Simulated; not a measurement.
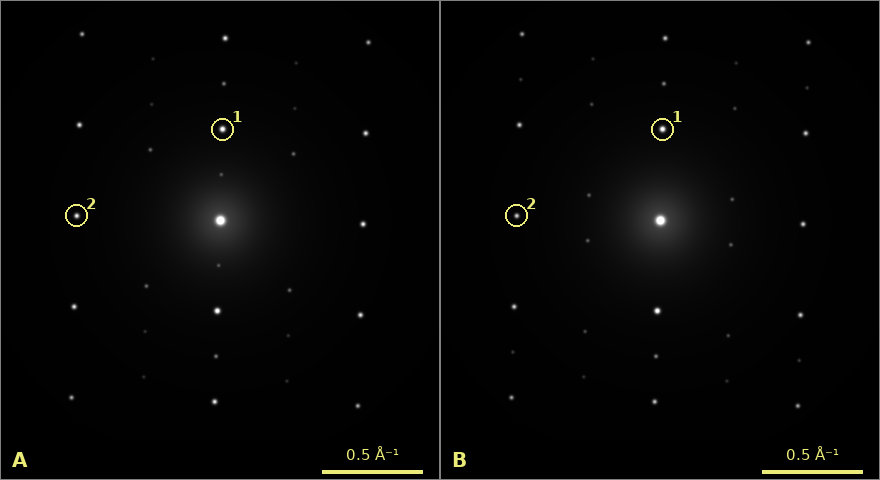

Kinematic electron diffraction patterns (300 kV, B = 0.5 Å², same scale) along [111] of the run's own cell, for the start and the end of one relaxation of Lu3TlF6 with DFT, PAW plane waves, pbe. k mesh 6×6×6. The start is a generated model structure, and the relaxation ends in the nearest stationary point of its symmetry, not necessarily the ground state. Spot 1 is -2 2 0 and spot 2 is -1 -1 2 in both.

Start structure:

```yaml
crystal:
  lattice:
    - [0.00000, 6.17870, 0.00000]
    - [6.17870, 0.00000, 0.00000]
    - [3.08935, 3.08935, -4.38606]
  atoms:
    - { symbol: F, position: [0.00000, 0.29000, 0.00000] }
    - { symbol: F, position: [0.29000, 0.00000, 0.00000] }
    - { symbol: F, position: [0.00000, 0.71000, 0.00000] }
    - { symbol: F, position: [0.71000, 0.00000, 0.00000] }
    - { symbol: Tl, position: [0.00000, 0.00000, 0.00000] }
    - { symbol: F, position: [0.21000, 0.21000, 0.58000] }
    - { symbol: F, position: [0.79000, 0.79000, 0.42000] }
    - { symbol: Lu, position: [0.50000, 0.50000, 0.00000] }
    - { symbol: Lu, position: [0.75000, 0.25000, 0.50000] }
    - { symbol: Lu, position: [0.25000, 0.75000, 0.50000] }
```

**Which pattern belongs to the start structure, and which to the relaxed one?**

A is the start: its cell gives d(1) = 2.185 Å, d(2) = 1.386 Å and an angle of 90.0°. The spot positions hardly differ, so the intensities decide: those computed from the start structure match A, and B is the relaxed structure.

**Name reflections whose intensity changes strongly on relaxation.**

1 -2 1 fades out of sight; 1 0 -1 comes into sight; 4 -4 0 goes from 41 to 21 % of the strongest spot.

**What did the relaxation do to the structure and the energy?**

The cell was held fixed; with the mean shift removed, the atoms moved by up to 0.54 Å relative to the cell; the space group stayed I4/mmm (No. 139); the free energy fell by 1100 meV an atom.

The run behind this (10 atoms in its input) took 3.3 min of wall time on 2 threads (processor not recorded). The command was `dft run input.yaml --threads 2 --pin off --max-ram 2560MiB --backend cpu --events-out ev --progress --plain --runs-dir out`. The program was a development build.
